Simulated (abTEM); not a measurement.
# Atom columns of NbIr₃ along [001]: a STEM simulation

NbIr₃ in the cubic space group Pm3̄m; a = 3.917 Å. Multislice simulation (abTEM) with 200 keV electrons focused to a probe of 25 mrad half-angle, through 31 Å of crystal along [001], averaged over 2 snapshots of vibrating atoms. The potential is that of free atoms plus the change by bonding from a density by PBE in GPAW (a 450 eV cutoff and 6 × 6 × 6 k-points). The annular bright-field detector collects from 12 to 25 mrad.

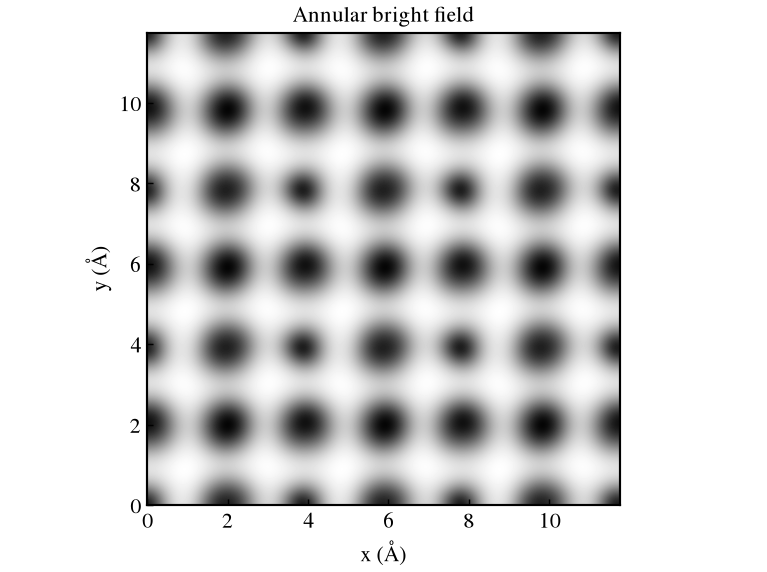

In the annular bright field atoms are dark: the Nb column lies about 37 % under the open gap and Ir about 36 %.

The structure is taken as given: this run doesn't tell whether it is the form that the compound takes at room conditions.

Run time: 51 s on 1 thread of Arm Neoverse N1, shared host (abTEM, STEM image, NbIr3).
